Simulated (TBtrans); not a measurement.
# Electron transmission: Ta chain with one bond drawn out by 0.5 Å

The transmission of a Ta chain with one bond drawn out by 0.5 Å, at zero bias (LDA in SIESTA and TBtrans, DZP basis). The grey steps count the channels that the perfect lead has open at each energy, the most that could pass. The atoms stand where they were built, without relaxation. Spin–orbit coupling is left out. Both spins are treated alike.

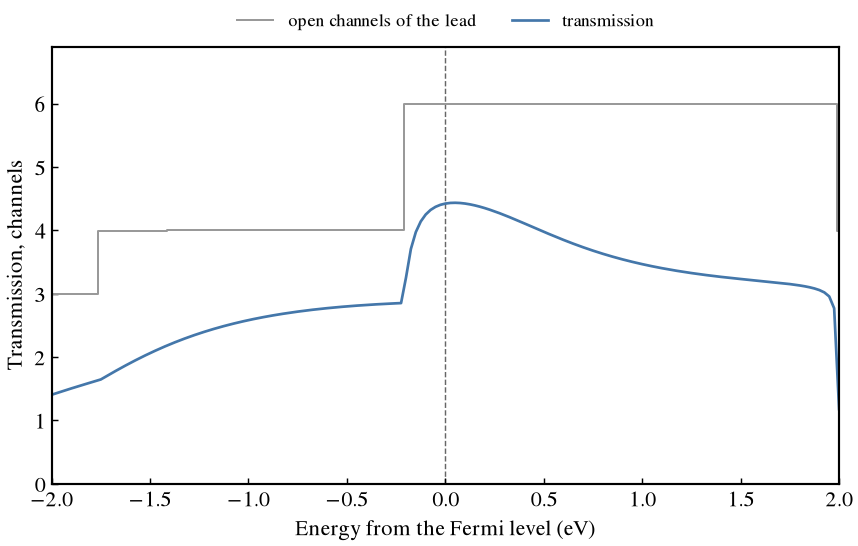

At the Fermi level the lead offers six channels for each spin, of which 4.42 get through. That makes a conductance of 4.42 G₀ (G₀ = 2e²/h). The leads are straight, evenly spaced chains, which a free chain of such atoms needn't be.

Values given without a source come from calculations.

Run time: 4.8 s on 2 MPI ranks of Arm Neoverse V1, shared host (TBtrans, transmission, LDA, Ta, 12 atoms, k-mesh 1×1×2, basis DZP, transverse mesh 1×1). The earlier runs whose files it reads are not counted.
